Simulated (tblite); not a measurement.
# C2H5F3Ge2O3: geometry relaxation (part 1 of 2)

The run: geometry relaxation of C2H5F3Ge2O3, SMILES [F][Ge]([F])([F])[O][GeH]1[O]CC[O]1. Method and program: GFN2-xTB geometry optimisation, gas phase (tblite 0.8.0).

It belongs to a series of runs on one base structure; here: O inserted into a Ge-Ge bond.

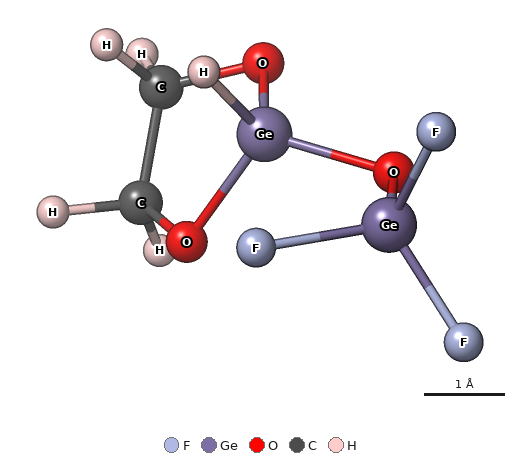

The input geometry (ball-and-stick view, seen at a tilt). Sticks mark near contacts.

## Input
```
{"job": {"kind": "relax", "xc": "GFN2-xTB", "basis": "xTB"}, "charge": 0, "multiplicity": 1}
F      2.213900    -1.200600    -1.672900
Ge     3.002100     0.098600    -0.802500
F      4.251200    -0.686800     0.186100
F      3.805600     1.191100    -1.926100
O      1.772200     0.935300     0.213700
Ge     0.300100    -0.050500     0.279000
O     -0.903900     0.575300     1.462700
C     -2.031000     0.049900     0.880600
C     -2.063700     0.344000    -0.572400
O     -0.796000     0.203800    -1.120000
H      0.595500    -1.560800     0.515900
H     -1.974300    -1.068700     1.002900
H     -2.951000     0.349900     1.421800
H     -2.662900    -0.473300    -1.055400
H     -2.562200     1.300800    -0.846800
```

The first line tells a small driver script what to run in tblite; the rest is the geometry in Å.

Launched with:
```bash
OMP_NUM_THREADS=1 python <driver script> task.json out
```

## Log
```
step      E/eV     max force
  0   -1013.61006    3.004
  1   -1013.87007    1.502
  2   -1013.99008    0.865
  3   -1014.08104    0.752
  4   -1014.11208    0.471
  5   -1014.13316    0.287
  6   -1014.14069    0.310
  7   -1014.16368    0.439
  8   -1014.18002    0.400
  9   -1014.19964    0.358
 10   -1014.21157    0.319
 11   -1014.22468    0.291
 12   -1014.23972    0.383
 13   -1014.25869    0.399
 14   -1014.27959    0.422
 15   -1014.29851    0.400
 16   -1014.31394    0.375
 17   -1014.32932    0.488
 18   -1014.34732    0.493
 19   -1014.36458    0.356
 20   -1014.37666    0.219
 21   -1014.38472    0.225
 22   -1014.39227    0.257
 23   -1014.40231    0.282
 24   -1014.41579    0.302
 25   -1014.43104    0.405
 26   -1014.44654    0.343
 27   -1014.46111    0.425
 28   -1014.47840    0.294
 29   -1014.49253    0.271
 30   -1014.50618    0.282
 31   -1014.51918    0.388
 32   -1014.53440    0.391
 33   -1014.55038    0.323
 34   -1014.56406    0.248
 35   -1014.57256    0.310
 36   -1014.56631    0.478
 37   -1014.58370    0.247
 38   -1014.58696    0.166
 39   -1014.59087    0.129
 40   -1014.59255    0.120
 41   -1014.59467    0.123
 42   -1014.59715    0.104
 43   -1014.59992    0.155
 44   -1014.60210    0.144
 45   -1014.60370    0.092
 46   -1014.60474    0.066
 47   -1014.60541    0.057
 48   -1014.60593    0.059
 49   -1014.60638    0.056
 50   -1014.60680    0.074
 51   -1014.60725    0.061
 52   -1014.60783    0.052
 53   -1014.60824    0.049
 54   -1014.60858    0.043
 55   -1014.60883    0.046
 56   -1014.60911    0.051
 57   -1014.60951    0.060
 58   -1014.61005    0.070
 59   -1014.61057    0.053
 60   -1014.61090    0.042
 61   -1014.61110    0.041
 62   -1014.61129    0.037
 63   -1014.61150    0.036
 64   -1014.61167    0.033
 65   -1014.61182    0.022
 66   -1014.61194    0.028
 67   -1014.61207    0.029
 68   -1014.61219    0.021
 69   -1014.61230    0.021
 70   -1014.61240    0.022
 71   -1014.61252    0.026
 72   -1014.61266    0.026
 73   -1014.61283    0.026
 74   -1014.61300    0.037
 75   -1014.61330    0.052
 76   -1014.61371    0.117
 77   -1014.61309    0.275
 78   -1014.61259    0.237
 79   -1014.61561    0.084
 80   -1014.61882    0.127
 81   -1014.61523    0.470
 82   -1014.62278    0.156
 83   -1014.62577    0.164
 84   -1014.63217    0.404
 85   -1014.63840    0.134
 86   -1014.64289    0.157
 87   -1014.64619    0.178
 88   -1014.64915    0.168
 89   -1014.65517    0.182
 90   -1014.65767    0.127
 91   -1014.65971    0.106
 92   -1014.66162    0.106
 93   -1014.66354    0.100
 94   -1014.66564    0.123
 95   -1014.66758    0.096
 96   -1014.66862    0.073
 97   -1014.66914    0.049
 98   -1014.66955    0.051
 99   -1014.67021    0.070
100   -1014.67104    0.091
101   -1014.67231    0.101
102   -1014.67375    0.090
103   -1014.67523    0.098
104   -1014.67655    0.077
105   -1014.67772    0.069
106   -1014.67892    0.085
107   -1014.68018    0.096
108   -1014.68172    0.113
109   -1014.68340    0.105
110   -1014.68505    0.090
111   -1014.68612    0.074
112   -1014.68693    0.095
113   -1014.68765    0.065
114   -1014.68892    0.055
115   -1014.68999    0.091
116   -1014.69135    0.106
117   -1014.69213    0.074
118   -1014.69251    0.040
119   -1014.69276    0.041
120   -1014.69303    0.037
121   -1014.69330    0.031
122   -1014.69352    0.031
123   -1014.69369    0.028
124   -1014.69384    0.033
125   -1014.69399    0.032
126   -1014.69413    0.040
127   -1014.69429    0.044
128   -1014.69456    0.046
129   -1014.69501    0.051
130   -1014.69575    0.066
131   -1014.69677    0.078
132   -1014.69798    0.090
133   -1014.69929    0.105
134   -1014.70061    0.092
135   -1014.70166    0.068
136   -1014.70212    0.055
137   -1014.70233    0.040
138   -1014.70251    0.035
139   -1014.70274    0.034
140   -1014.70295    0.050
141   -1014.70330    0.050
142   -1014.70365    0.037
143   -1014.70393    0.037
144   -1014.70415    0.033
145   -1014.70430    0.031
146   -1014.70443    0.028
147   -1014.70459    0.026
148   -1014.70476    0.021
149   -1014.70490    0.021
150   -1014.70498    0.019
151   -1014.70503    0.017
152   -1014.70510    0.020
153   -1014.70523    0.022
154   -1014.70543    0.026
155   -1014.70564    0.032
156   -1014.70579    0.030
157   -1014.70588    0.023
158   -1014.70595    0.017
159   -1014.70600    0.013
160   -1014.70603    0.010
161   -1014.70604    0.010
```

## Trajectory as extended XYZ (Å, eV, eV/Å), 15 of the 162 frames kept, from step=0 to step=161
```
15
Properties=species:S:1:pos:R:3:forces:R:3 step=0 energy=-1013.61006
F     2.2139   -1.2006   -1.6729    0.4710   0.4180   0.2120
Ge    3.0021    0.0986   -0.8025   -0.0830   0.6140   0.5540
F     4.2512   -0.6868    0.1861   -0.6710   0.4180  -0.5790
F     3.8056    1.1911   -1.9261   -0.4040  -0.5580   0.5640
O     1.7722    0.9353    0.2137    1.1780  -0.9720  -1.0520
Ge    0.3001   -0.0505    0.2790   -0.0860  -0.0840   0.2040
O    -0.9039    0.5753    1.4627    1.3770   0.4250   0.0970
C    -2.0310    0.0499    0.8806   -1.6590  -1.4200   1.4460
C    -2.0637    0.3440   -0.5724   -2.1760  -0.7390  -1.9350
O    -0.7960    0.2038   -1.1200    1.2950   0.2960   0.4330
H     0.5955   -1.5608    0.5159   -0.0320   0.5440  -0.0130
H    -1.9743   -1.0687    1.0029   -0.3060   0.4390  -0.2060
H    -2.9510    0.3499    1.4218    0.4950   0.2570  -0.2140
H    -2.6629   -0.4733   -1.0554   -0.0570   0.6200   0.2160
H    -2.5622    1.3008   -0.8468    0.6580  -0.2580   0.2730
15
Properties=species:S:1:pos:R:3:forces:R:3 step=12 energy=-1014.23972
F     2.4616   -1.1894   -1.7590    0.1430   0.2500   0.1540
Ge    3.0359    0.1227   -0.8112   -0.0650  -0.1710  -0.1750
F     4.2416   -0.6093    0.1210    0.0130   0.0690   0.0290
F     3.7904    1.1943   -1.8668    0.0010   0.0730   0.0320
O     1.8214    0.8364    0.1085   -0.0760  -0.1480  -0.1240
Ge    0.2830   -0.0698    0.2931    0.2760   0.0510  -0.0570
O    -0.9031    0.4763    1.4639   -0.1210  -0.0960   0.0070
C    -2.1336   -0.0049    0.9228   -0.0320   0.0900  -0.0450
C    -2.1256    0.2786   -0.6011   -0.0660   0.0330   0.0940
O    -0.7854    0.1413   -1.0753   -0.1390  -0.0310   0.0940
H     0.6599   -1.4773    0.5660    0.1290  -0.3580   0.0400
H    -2.2246   -1.0897    1.0994   -0.0130   0.2630  -0.0740
H    -2.9235    0.5217    1.4592   -0.0670  -0.0190  -0.1550
H    -2.7437   -0.4272   -1.1655   -0.0220   0.0850   0.2170
H    -2.4588    1.3046   -0.7881    0.0380  -0.0910  -0.0380
15
Properties=species:S:1:pos:R:3:forces:R:3 step=23 energy=-1014.40231
F     2.8158   -1.1600   -1.9083    0.0280   0.0390  -0.0050
Ge    3.1092    0.1576   -0.8800   -0.1080  -0.0200   0.0230
F     4.3183   -0.4491    0.1432   -0.0500   0.0920   0.0030
F     3.8153    1.3727   -1.8167   -0.0870  -0.0060   0.1010
O     1.7296    0.6593   -0.0689    0.0380  -0.0080   0.0580
Ge    0.2545   -0.3054    0.3183    0.0830   0.2300  -0.1410
O    -0.9275    0.2801    1.5160    0.0100   0.0010  -0.1770
C    -2.2197    0.0785    0.9501   -0.1300  -0.0390   0.1070
C    -2.1545    0.2901   -0.5731   -0.0680  -0.0570   0.0470
O    -0.8553   -0.0821   -1.0176   -0.0910  -0.1150  -0.0870
H     0.8149   -1.6472    0.6292   -0.0580  -0.2680   0.0320
H    -2.5478   -0.9510    1.1514    0.0540   0.1510   0.0340
H    -2.9257    0.7751    1.4093    0.1770   0.0050   0.0680
H    -2.8953   -0.3532   -1.0637    0.1230   0.1610  -0.0240
H    -2.3363    1.3427   -0.8224    0.0810  -0.1660  -0.0380
15
Properties=species:S:1:pos:R:3:forces:R:3 step=34 energy=-1014.56406
F     3.1508   -1.0129   -2.0304    0.0380  -0.0020   0.0120
Ge    3.0840    0.2186   -0.8719   -0.0240   0.1040   0.1150
F     4.2965   -0.1147    0.2595   -0.0260  -0.0730  -0.0180
F     3.6070    1.6436   -1.6063   -0.1120  -0.0110  -0.0190
O     1.5856    0.3817   -0.1598    0.0550  -0.0870  -0.0620
Ge    0.1845   -0.6546    0.2140    0.0270  -0.1000  -0.1070
O    -0.7935    0.1402    1.4182   -0.2220   0.0240  -0.0390
C    -2.1434    0.2152    0.9608   -0.1660   0.1010   0.1390
C    -2.1580    0.2348   -0.5802    0.0300   0.0810   0.1870
O    -1.0678   -0.5702   -1.0275   -0.0210  -0.0210  -0.0300
H     0.6710   -2.0217    0.5795    0.0340   0.0170  -0.1060
H    -2.7157   -0.6424    1.3245    0.1470  -0.1550  -0.0020
H    -2.5803    1.1065    1.4052   -0.0160   0.2140  -0.1210
H    -3.0975   -0.1745   -0.9719    0.2420  -0.0390   0.0400
H    -2.0278    1.2584   -0.9469    0.0150  -0.0540   0.0120
15
Properties=species:S:1:pos:R:3:forces:R:3 step=46 energy=-1014.60474
F     3.3340   -0.9198   -2.0440    0.0130   0.0200   0.0030
Ge    3.0655    0.2492   -0.8487    0.0250  -0.0320  -0.0310
F     4.2655   -0.0355    0.3068   -0.0240  -0.0020   0.0090
F     3.4149    1.7516   -1.5264   -0.0430  -0.0050   0.0050
O     1.5313    0.2091   -0.2283    0.0220   0.0170   0.0010
Ge    0.1376   -0.7979    0.1967   -0.0210   0.0200   0.0120
O    -0.7639    0.1152    1.3968   -0.0040  -0.0470   0.0320
C    -2.1128    0.2899    0.9725   -0.0140   0.0020  -0.0060
C    -2.1482    0.2173   -0.5633    0.0510  -0.0150  -0.0320
O    -1.1586   -0.7204   -0.9851    0.0120  -0.0070  -0.0220
H     0.6416   -2.1757    0.4708   -0.0280   0.0030   0.0190
H    -2.7334   -0.5001    1.4047    0.0180  -0.0270   0.0010
H    -2.4551    1.2586    1.3365    0.0190   0.0300  -0.0130
H    -3.1134   -0.1304   -0.9370    0.0310   0.0190   0.0440
H    -1.9094    1.1968   -0.9852   -0.0570   0.0230  -0.0230
15
Properties=species:S:1:pos:R:3:forces:R:3 step=58 energy=-1014.61005
F     3.4132   -0.8766   -2.0616    0.0030  -0.0120  -0.0280
Ge    3.0602    0.2487   -0.8523    0.0000   0.0480   0.0410
F     4.2389   -0.0070    0.3317    0.0040   0.0140  -0.0170
F     3.3169    1.7839   -1.4995    0.0120  -0.0240   0.0030
O     1.5267    0.1430   -0.2449    0.0010  -0.0270  -0.0050
Ge    0.1261   -0.8409    0.1929    0.0180  -0.0090   0.0020
O    -0.7523    0.0764    1.4012   -0.0370  -0.0120   0.0090
C    -2.0914    0.3113    0.9711    0.0630  -0.0070  -0.0290
C    -2.1380    0.2148   -0.5656    0.0220   0.0030   0.0220
O    -1.1640   -0.7363   -0.9899   -0.0200   0.0000   0.0050
H     0.6021   -2.2259    0.4718   -0.0010  -0.0110   0.0150
H    -2.7456   -0.4435    1.4173    0.0090   0.0240   0.0110
H    -2.3798    1.3055    1.3130   -0.0220  -0.0050   0.0160
H    -3.1138   -0.1302   -0.9080   -0.0130  -0.0050  -0.0370
H    -1.9035    1.1848   -1.0105   -0.0370   0.0240  -0.0080
15
Properties=species:S:1:pos:R:3:forces:R:3 step=69 energy=-1014.61230
F     3.4914   -0.8105   -2.0795    0.0020  -0.0020  -0.0090
Ge    3.0558    0.2603   -0.8467    0.0000  -0.0160   0.0070
F     4.2294    0.0567    0.3507    0.0080   0.0110  -0.0040
F     3.2334    1.8173   -1.4630    0.0020   0.0090   0.0010
O     1.5264    0.0296   -0.2723    0.0020  -0.0190   0.0090
Ge    0.1053   -0.9080    0.1866    0.0020   0.0080  -0.0170
O    -0.7413    0.0341    1.3974   -0.0010   0.0050   0.0070
C    -2.0651    0.3382    0.9684    0.0020   0.0070  -0.0070
C    -2.1366    0.2126   -0.5675    0.0060  -0.0050  -0.0030
O    -1.1864   -0.7620   -0.9913    0.0040  -0.0110   0.0040
H     0.5558   -2.2993    0.4818   -0.0090   0.0150  -0.0050
H    -2.7566   -0.3633    1.4437   -0.0070   0.0000  -0.0170
H    -2.2940    1.3547    1.2900   -0.0130   0.0030   0.0050
H    -3.1221   -0.1238   -0.8944    0.0030   0.0010   0.0140
H    -1.9000    1.1714   -1.0372   -0.0020  -0.0040   0.0130
```

Run time: the GFN2-xTB geometry optimisation behind this (15 atoms in its input) needed 1.4 s of wall time on one thread of Arm Neoverse V1, with a peak memory of 0.18 GiB. The host was shared with other jobs, which can slow a run.
